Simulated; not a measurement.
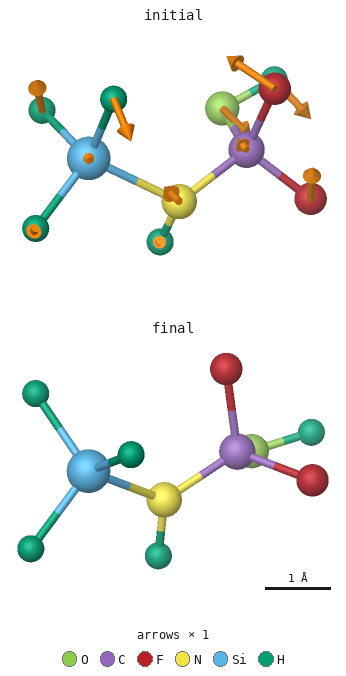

The structure of CH$_{5}$F$_{2}$NOSi (coarse preliminary run) before (top) and after (bottom) a relaxation, at one scale. The orange arrows give the displacements, at their true length.

Style: ball-and-stick. Shown at a tilt.

The start comes from a force field.

Computed with RKS PBE-D4/def2-SVP. (force threshold 0.03 eV/Å; at most 200 steps)

Q: Summarise the run.

A: The atom that moves furthest after the best rigid fit is an F atom (1.05 Å). Largest moves by element: F 1.05 Å, H 0.96 Å, O 0.70 Å, N 0.52 Å, C 0.29 Å, Si 0.15 Å. Some distances before and after: C–F 1.285 → 1.397 Å, C–O 1.462 → 1.365 Å, N–Si 1.703 → 1.766 Å, H–Si 1.451 → 1.502 Å. Among the angles between lasting bonds that change: Si–N–H 107.3° → 121.3°, C–O–H 98.8° → 107.2°, C–N–H 106.9° → 113.9°. Over 18 accepted moves (19 points after the start) the energy falls by 0.689 eV. The largest force component goes from 3.5 to 0.025 eV/Å. The line search rejected the trial step at point 16 of the run, counted from 0.

Run time: the run behind this (11 atoms in its input) took 16 s of wall time on 4 threads of Intel Xeon Platinum 8559C. The command was `dft run in.yaml --threads 4 --pin off --events-out ev --progress --plain --max-ram 10444MiB`. The host was shared with other jobs. The program was a development build.
